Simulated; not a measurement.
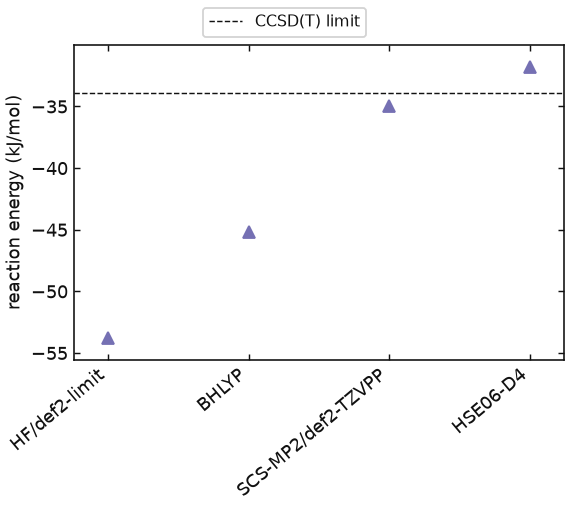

Electronic reaction energy of C₂H₈S₂Si (C[SiH2]SSC) + HBr (Br) → CH₅BrSi (C[SiH2]Br) + CH₄S₂ (CSS) (SMILES in brackets) at several levels (functionals in def2-TZVPP unless a basis is named), isolated molecules at PBE0-D4 triple-zeta geometries, minima by their frequencies, no zero-point or thermal terms. The line is frozen-core CCSD(T) at the basis limit (MP2 extrapolated from triple and quadruple zeta, plus CCSD(T) less MP2 in a smaller set). No dispersion term is added to BHLYP. The distance of SCS-MP2/def2-TZVPP to the limit includes basis error.

Q: Which level comes closest to the line (CCSD(T) limit), and which misses most?

A: Closest SCS-MP2/def2-TZVPP (−34.9 kJ/mol), against −33.9 kJ/mol; farthest HF/def2-limit (−53.8 kJ/mol).

Q: Give the values.

A:
| level | kJ/mol | less CCSD(T) limit |
| --- | --- | --- |
| HF/def2-limit | −53.8 | −19.9 |
| BHLYP | −45.2 | −11.3 |
| SCS-MP2/def2-TZVPP | −34.9 | −1.0 |
| HSE06-D4 | −31.8 | 2.2 |
| CCSD(T) limit | −33.9 | 0.0 |

Caveats: no scalar relativity up to krypton; outer-core shells are correlated without core-valence functions, which makes the correlated values less sure; one conformer of each flexible molecule.
